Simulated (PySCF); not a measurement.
**Run report: C₃H₄F₆N (charge +1), NMR shielding calculation**

- system: C₃H₄F₆N, charge +1, SMILES [NH3+]C(C(F)(F)F)C(F)(F)F
- method: GIAO PBE0/3-21G NMR shielding, non-relativistic, gas phase (PySCF 2.14.0)

The run did not end well. The geometry comes from this level: GFN2-xTB.

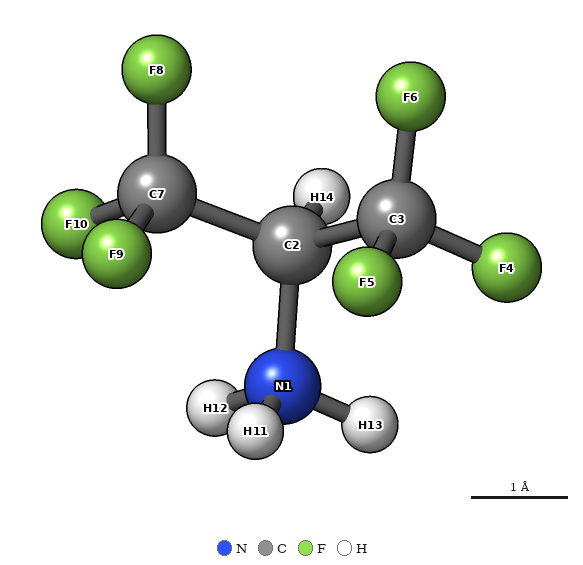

Fig. 1: The input geometry (ball-and-stick view, seen at a tilt; atoms are numbered from 1 in the order of the input). Bond lengths as drawn: C–C 1.56 Å, C–F 1.31 to 1.34 Å, C–H 1.10 Å, C–N 1.49 Å and H–N 1.04 Å.

### The input
```
{"job": {"kind": "nmr", "xc": "PBE0", "basis": "3-21G", "pop": false, "scf": {"max_cycle": 1}}, "charge": 1, "multiplicity": 1}
N     -1.084251    -0.882624    -0.088185
C      0.098144    -0.133739     0.412388
C     -0.257751     1.389249     0.445034
F     -1.305624     1.532860     1.261955
F     -0.645416     1.785060    -0.763439
F      0.735975     2.125347     0.867792
C      1.312765    -0.446101    -0.522869
F      2.404564     0.164920    -0.145166
F      1.009284    -0.122309    -1.775726
F      1.502700    -1.769102    -0.492420
H     -1.327874    -0.575687    -1.051356
H     -0.893708    -1.901159    -0.118450
H     -1.911974    -0.720815     0.514448
H      0.362487    -0.446371     1.433829
```

The first line tells a small driver script what to run in PySCF; the rest is the geometry in Å.

Run as:
```bash
OMP_NUM_THREADS=1 python <driver script> task.json out
```

### Log
```
final grid: 135728 points
cycle   1  E = -765.0323713497  dE =  1.974e+00  |g| = 1.225e+00  |ddm| = 3.666e+00
SCF not converged, last energy = -765.0323713497
```

### Outcome

| quantity | value |
| --- | --- |
| outcome | not converged |
| total energy | −765.032371 hartree |
| HOMO | −9.96 eV |
| LUMO | 0.66 eV |
| hardware | 1 CPU thread, shared host |
| wall time | 7.7 s |
| peak memory | 0.58 GiB |

### Diagnosis

Some settings of this run were drawn to be unusual or wrong. The run did not converge. At least one of its steps failed, so the values that rest on that step are not results.

Hardware: one thread of Intel Xeon at 2.5 GHz. The machine was shared with other jobs.
